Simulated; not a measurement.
# Atomic calculation, with input and output: P⁵⁺

The phosphorus ion P⁵⁺ in the configuration [Ne]. Computed at this level: scalar-relativistic Kohn-Sham, PBE, spin-polarised, spherical densities, finite nucleus (the in-house radial solver).

**The input**
```
Z 15
configuration [Ne] 3s0 3p0 3d0
relativity scalar-relativistic
functional pbe,pbe
spin polarised
nucleus finite rms 3.1889 fm
c 137.035999084
```

Energies in input and log are in hartree, lengths in bohr (the nuclear radius in fm).

Hardware: 1 CPU thread, shared host.

**Log**
```
1s      1   1.0000         -79.49129868
2s      1   1.0000          -9.15508958
2p      1   3.0000          -7.34635803
3s      1   0.0000          -2.61240459
3p      1   0.0000          -2.18951957
3d      1   0.0000          -1.63764024
1s      2   1.0000         -79.49129868
2s      2   1.0000          -9.15508958
2p      2   3.0000          -7.34635803
3s      2   0.0000          -2.61240459
3p      2   0.0000          -2.18951957
3d      2   0.0000          -1.63764024
Etot -335.44572826608845
Ekin 336.6155844514204
Encl -771.0789824214387
Eh 120.25394843554483
Exc -21.23627873161498
err 1.9164131884223436e-10
it 14
```

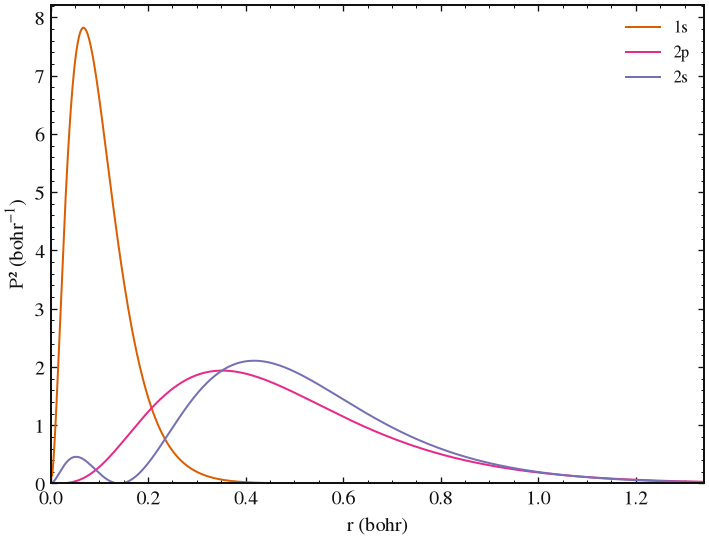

The radial probability densities P² of 2s, 2p and 1s. 1s: outer maximum at 0.0676 bohr, ⟨r⟩ = 0.104 bohr, 0 nodes, eigenvalue −2163 eV; 2p: outer maximum at 0.352 bohr, ⟨r⟩ = 0.479 bohr, 0 nodes, eigenvalue −199.9 eV; 2s: outer maximum at 0.417 bohr, ⟨r⟩ = 0.515 bohr, 1 node, eigenvalue −249.1 eV.

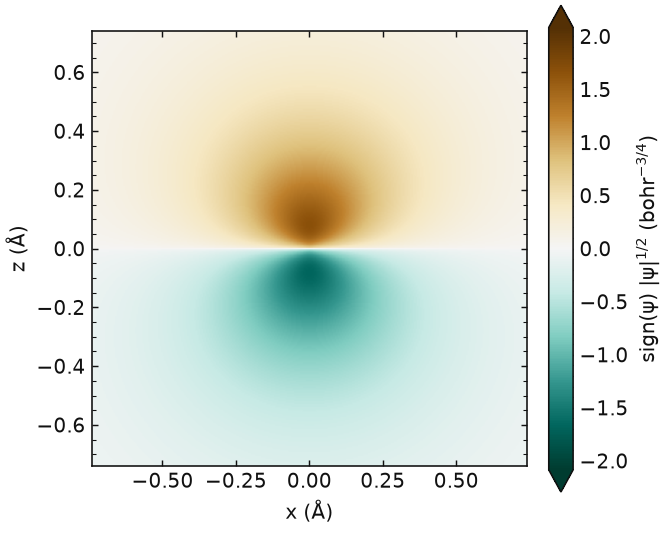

One occupied orbital is shown. In the xz plane through the nucleus, the colour gives the signed square root of ψ. (1 bohr = 0.529 Å.) The radial function comes from the spherical calculation and is multiplied by a real spherical harmonic; the overall sign is chosen so that the largest lobe of P(r) is positive; at the scalar-relativistic level it is the large component. It is 2p(z). It has the nodal plane xy and no radial node. The maximum of P² lies at 0.352 bohr, ⟨r⟩ = 0.479 bohr, 90 % of the charge lies within 0.798 bohr, and the eigenvalue is −199.9 eV, with 6 electrons in the shell.

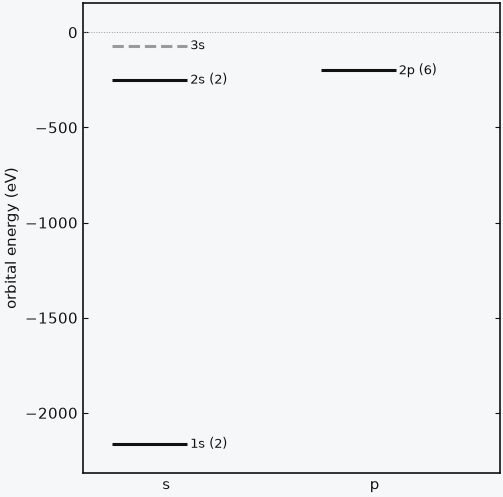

The outer levels are drawn by angular momentum (occupations in brackets, empty levels dashed). The highest occupied level is 2p at −199.9 eV. From the top down the occupied levels run 2p (−199.9 eV), 2s (−249.1 eV), 1s (−2163 eV). The lowest empty level drawn is 3s at −71.1 eV.

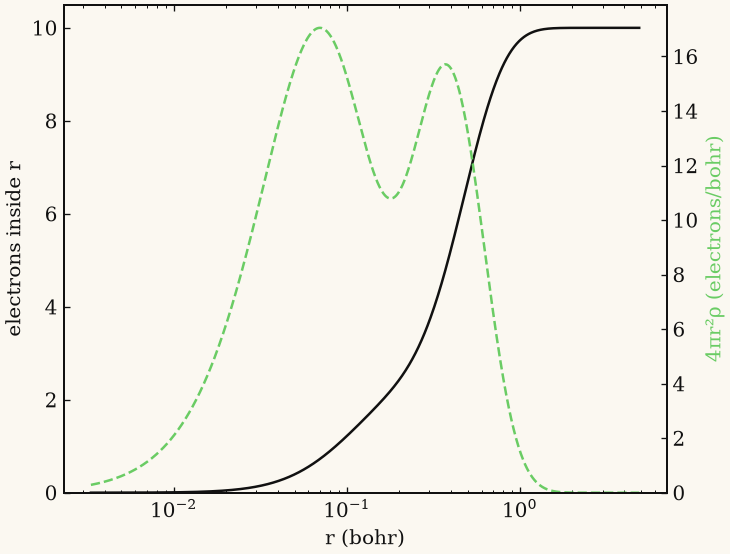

The number of electrons inside radius r (solid) and the radial density 4πr²ρ (dashed). The count levels off at 10 electrons. Half of them lie within 0.384 bohr, 90 % within 0.758 bohr and 99 % within 1.17 bohr. The radial density has a minimum at 0.179 bohr, where the count stands at 2.2; this parts the shells that the density resolves.

**Key numbers**

- outcome: converged
- total energy: −335.445728 hartree
- kinetic energy: 336.615584 hartree
- electron–nucleus energy: −771.078982 hartree
- Hartree energy: 120.253948 hartree
- exchange–correlation energy: −21.236279 hartree
- radius at density 0.001 e/bohr³: 1.64 bohr
- SCF iterations: 14
- wall time: 3.6 s
